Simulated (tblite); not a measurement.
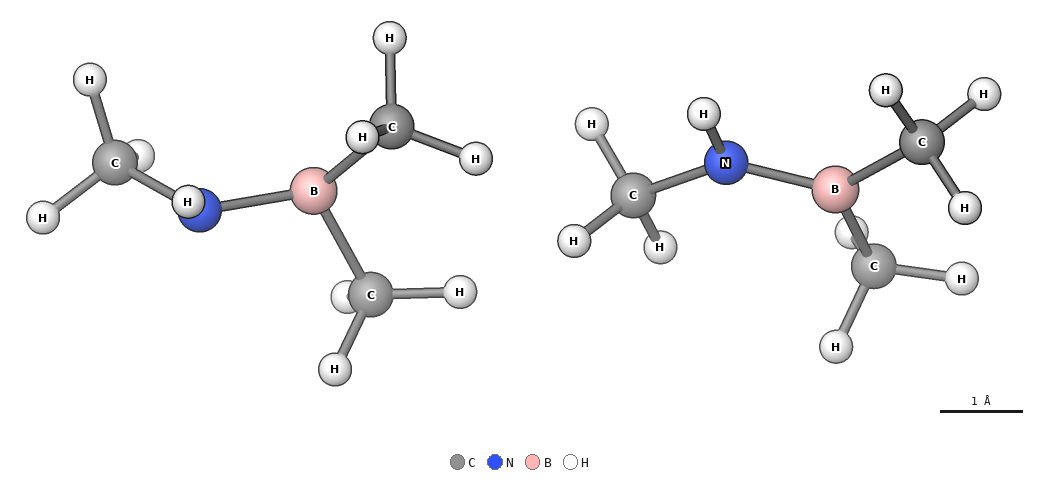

Two geometries of C3H10BN, drawn at one scale. One is the start of a relaxation, the other its converged end. Style: ball-and-stick. Shown from a free direction.

Method: tblite, GFN2-xTB geometry optimisation, gas phase. 

### Which of the two is the end point?

The right one is the relaxed one. The largest moves after the best rigid fit, 1.15 Å, are those of H atoms. By element the largest moves are H 1.15 Å, N 0.59 Å, C 0.44 Å, B 0.30 Å. Among the contacts that change: B–N 1.492 → 1.385 Å, C–H 1.126 → 1.089 Å, H–N 1.044 → 1.011 Å, B–C 1.612 → 1.592 Å. Among the angles between lasting bonds that change: C–N–B 115.6° → 129.0°, C–B–C 114.0° → 120.4°, N–B–C 114.8° → 120.9°. The energy falls by 34.3 kcal/mol in 131 geometry steps. The run took 0.41 s on 1 thread of Arm Neoverse V2, with other jobs on the host.
